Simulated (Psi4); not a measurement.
# SbH2I: single-point calculation

System: SbH2I, SMILES [H][Sb]([H])[I].
Method: wB97X-D/def2-SVP, RKS, core potentials def2 (Psi4 1.11).

The geometry comes from this level: GFN2-xTB.

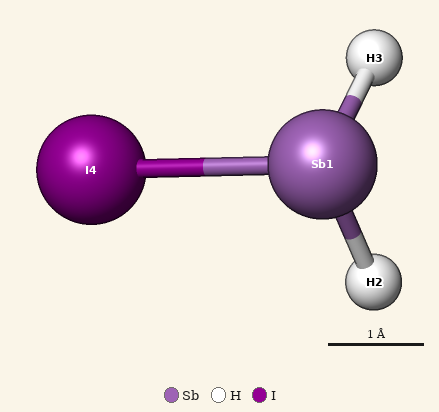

**Figure 1.** The structure (ball-and-stick view, seen on its broad side; atoms are numbered from 1 in the order of the input). Sticks mark near contacts. Bond lengths as drawn: H–Sb 1.70 Å and I–Sb 2.69 Å.

**Input file (calc.py)**
```python
import psi4

psi4.set_memory(1600000000)
psi4.set_num_threads(1)
psi4.core.set_output_file('output.dat', False)

m = psi4.geometry("""
Sb     0.103120     0.190920     0.878310
H      1.480610     0.166700    -0.122450
H     -0.544890     1.386340    -0.146150
I     -1.038840    -1.743960    -0.609710
units angstrom
symmetry c1
""")

psi4.set_options({
    'basis': 'def2-SVP',
    'puream': True,
    'scf_type': 'pk',
    'dft_radial_points': 99,
    'dft_spherical_points': 590,
})

e_tot = psi4.energy("wb97x-d", molecule=m)
print('E =', round(e_tot, 9))
```

Launched with:
```bash
python calc.py
```

**What the program printed**
```
=> Loading Basis Set <=

    Name: DEF2-SVP
    Role: ORBITAL
    Keyword: BASIS

    !!!  WARNING: ECP capability is in beta. Please check occupations closely.  !!!

   => WB97X-D: Empirical Dispersion <=

    Chai and Head-Gordon Dispersion Correction

        s6 =       1.000000

         ---------------------------------------------------------
                                   SCF
                              RKS Reference
                        1 Threads,   1525 MiB Core
         ---------------------------------------------------------

  ==> Geometry <==

    Molecular point group: c1
    Full point group: C1

    Geometry (in Angstrom), charge = 0, multiplicity = 1:

       Center              X                  Y                   Z               Mass
    ------------   -----------------  -----------------  -----------------  -----------------
         SB           0.577145032657     0.978147113586     0.764047930314   120.903812000000
         H            1.954635032657     0.953927113586    -0.236712069686     1.007825032230
         H           -0.070864967343     2.173567113586    -0.260412069686     1.007825032230
         I           -0.564814967343    -0.956732886414    -0.723972069686   126.904471900000

  Running in c1 symmetry.

  Rotational constants: A =      2.91023  B =      0.03694  C =      0.03693 [cm^-1]
  Rotational constants: A =  87246.55560  B =   1107.38006  C =   1106.99661 [MHz]
  Nuclear repulsion =  135.698030044243723

  Charge       = 0
  Multiplicity = 1
  Electrons    = 50
  Nalpha       = 25
  Nbeta        = 25

  ==> Algorithm <==

  SCF Algorithm Type is PK.
  DIIS enabled.
  MOM disabled.
  Fractional occupation disabled.
  Guess Type is SAD.
  Energy threshold   = 1.00e-06
  Density threshold  = 1.00e-06
  Integral threshold = 1.00e-12

  ==> Primary Basis <==

  Basis Set: DEF2-SVP
    Blend: DEF2-SVP
    Number of shells: 26
    Number of basis functions: 62
    Number of Cartesian functions: 66
    Spherical Harmonics?: true
    Max angular momentum: 2

  Core potential: DEF2-SVP
    Number of shells: 8
    Number of ECP primitives: 47
    Number of ECP core electrons: 56
    Max angular momentum: 3

  ==> DFT Potential <==

   => LibXC <=

    Version 7.1.2

   => Composite Functional: WB97X-D <=

    wB97X-D Hyb-GGA Exchange-Correlation Functional

    Deriv               =              1
    GGA                 =           TRUE
    Meta                =          FALSE

    Exchange Hybrid     =           TRUE
    MP2 Hybrid          =          FALSE

   => Exchange-Correlation Functionals <=

    1.0000   wB97X-D range-separated functional

   => Exact (HF) Exchange <=

    0.7780            HF,LR [omega = 0.2000]
    0.2220               HF

   => LibXC Density Thresholds  <==

    XC_HYB_GGA_XC_WB97X_D:  1.00E-14

   => Molecular Quadrature <=

    Radial Scheme          =       TREUTLER
    Pruning Scheme         =           NONE
    Nuclear Scheme         =       TREUTLER

    Blocking Scheme        =         OCTREE
    BS radius alpha        =              1
    Pruning alpha          =              1
    Radial Points          =             99
    Spherical Points       =            590
    Total Points           =         215631
    Total Blocks           =           1632
    Max Points             =            256
    Max Functions          =             62
    Weights Tolerance      =       1.00E-15

  ==> Integral Setup <==

  Using in-core PK algorithm.
   Calculation information:
      Number of atoms:                   4
      Number of AO shells:              26
      Number of primitives:             56
      Number of atomic orbitals:        66
      Number of basis functions:        62

      Integral cutoff                 1.00e-12
      Number of threads:                 1

  Performing in-core PK
  Using 5724243 doubles for integral storage.
  We computed 60614 shell quartets total.
  Whereas there are 61776 unique shell quartets.

  Computing range-separated integrals for PK
  We computed 60614 wK shell quartets total.
  Whereas there are 61776 wK unique shell quartets.

  ==> DiskJK: Disk-Based J/K Matrices <==

    J tasked:                  Yes
    K tasked:                  Yes
    wK tasked:                 Yes
    Omega:               2.000E-01
    Memory [MiB]:              814
    Schwarz Cutoff:          1E-12

  Cached 100.0% of DFT collocation blocks in 0.322 [GiB].

  Minimum eigenvalue in the overlap matrix is 1.0444204019E-02.
  Reciprocal condition number of the overlap matrix is 2.6517777654E-03.
    Using symmetric orthogonalization.

  ==> Pre-Iterations <==

  SCF Guess: Superposition of Atomic Densities via on-the-fly atomic UHF (no occupation information).

   -------------------------
    Irrep   Nso     Nmo
   -------------------------
     A         62      62
   -------------------------
    Total      62      62
   -------------------------

  ==> Iterations <==

                        Total Energy        Delta E     RMS |[F,P]|

   @RKS iter SAD:  -534.32477699202400   -5.34325e+02   0.00000e+00
   @RKS iter   1:  -539.13714719770201   -4.81237e+00   8.36140e-03 ADIIS/DIIS
   @RKS iter   2:  -539.26460254702158   -1.27455e-01   5.48581e-03 ADIIS/DIIS
   @RKS iter   3:  -539.31640916581875   -5.18066e-02   4.97276e-04 ADIIS/DIIS
   @RKS iter   4:  -539.31703915428841   -6.29988e-04   1.99231e-04 ADIIS/DIIS
   @RKS iter   5:  -539.31717086884771   -1.31715e-04   4.85737e-05 DIIS
   @RKS iter   6:  -539.31718731064723   -1.64418e-05   1.49425e-05 DIIS
   @RKS iter   7:  -539.31718922700099   -1.91635e-06   4.59708e-06 DIIS
   @RKS iter   8:  -539.31718945658884   -2.29588e-07   1.02013e-06 DIIS
   @RKS iter   9:  -539.31718947325078   -1.66619e-08   3.57134e-07 DIIS
  Energy and wave function converged.

  ==> Post-Iterations <==

   Electrons on quadrature grid:
      Ntotal   =   49.9999995936 ; deviation = -4.064e-07

    Orbital Energies [Eh]
    ---------------------

    Doubly Occupied:

       1A     -6.950511     2A     -5.857710     3A     -4.971685
       4A     -4.958718     5A     -4.958249     6A     -4.084336
       7A     -4.079314     8A     -4.074501     9A     -2.005415
      10A     -2.001575    11A     -2.001171    12A     -1.990097
      13A     -1.990094    14A     -1.427845    15A     -1.425881
      16A     -1.421763    17A     -1.419831    18A     -1.416550
      19A     -0.790066    20A     -0.668513    21A     -0.441526
      22A     -0.417490    23A     -0.374631    24A     -0.336268
      25A     -0.323826

    Virtual:

      26A     -0.010082    27A      0.046577    28A      0.090442
      29A      0.287651    30A      0.321636    31A      0.322923
      32A      0.337976    33A      0.341228    34A      0.345416
      35A      0.381134    36A      0.439940    37A      0.481654
      38A      0.483504    39A      0.497173    40A      0.499482
      41A      0.525159    42A      0.527190    43A      0.549863
      44A      0.633848    45A      0.643978    46A      0.720257
      47A      0.820238    48A      0.921825    49A      1.484374
      50A      1.542422    51A      1.648231    52A      1.693403
      53A      1.938263    54A      1.966459    55A     18.405836
      56A     18.636375    57A     18.644423    58A     18.817309
      59A     18.817365    60A     19.046183    61A     55.134288
      62A     56.535689

    Final Occupation by Irrep:
              A
    DOCC [    25 ]
    NA   [    25 ]
    NB   [    25 ]

  @RKS Final Energy:  -539.31718947325078

   => Energetics <=

    Nuclear Repulsion Energy =            135.6980300442437226
    One-Electron Energy =               -1209.8626730039711674
    Two-Electron Energy =                 564.1897347021683800
    DFT Exchange-Correlation Energy =     -29.3411556064559349
    Empirical Dispersion Energy =          -0.0011256092358556
    VV10 Nonlocal Energy =                  0.0000000000000000
    Total Energy =                       -539.3171894732507781

Computation Completed

Properties will be evaluated at   0.000000,   0.000000,   0.000000 [a0]

Properties computed using the SCF density matrix

 Multipole Moments:

 ------------------------------------------------------------------------------------
     Multipole            Electronic (a.u.)      Nuclear  (a.u.)        Total (a.u.)
 ------------------------------------------------------------------------------------

 L = 1.  Multiply by 2.5417464519 to convert [e a0] to [Debye]
 Dipole X            :         -1.5865044            1.9610286            0.3745242
 Dipole Y            :         -2.5894500            3.2249229            0.6354729
 Dipole Z            :          2.4460269           -1.9338011            0.5122258
 Magnitude           :                                                    0.8980364

 ------------------------------------------------------------------------------------

	total time  =          7 seconds =       0.12 minutes
```

**Standard output**
```
E = -539.317189473
```

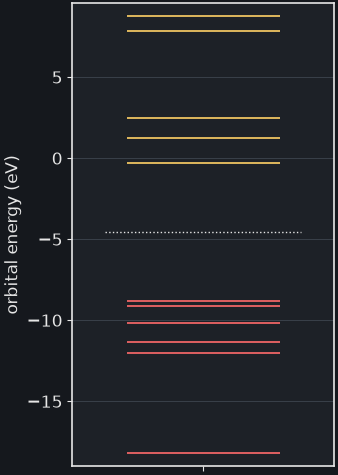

**Figure 2.** Orbital energies near the frontier; the dotted line parts filled from empty levels, and levels within 0.02 eV of each other stand side by side. Highest filled −8.81 eV, lowest empty −0.27 eV, 8.54 eV apart.

**Results in brief**

| quantity | value |
| --- | --- |
| outcome | converged |
| total energy | −539.317189 hartree |
| dispersion energy | −0.001126 hartree |
| basis functions | 62 |
| HOMO | −8.81 eV |
| LUMO | −0.27 eV |
| dipole moment | 2.28 D |
| hardware | 1 thread of Intel Xeon @ 2.90GHz (Ice Lake), 16 GiB of memory available, shared host |
| wall time | 8.7 s |
| peak memory | 0.59 GiB |
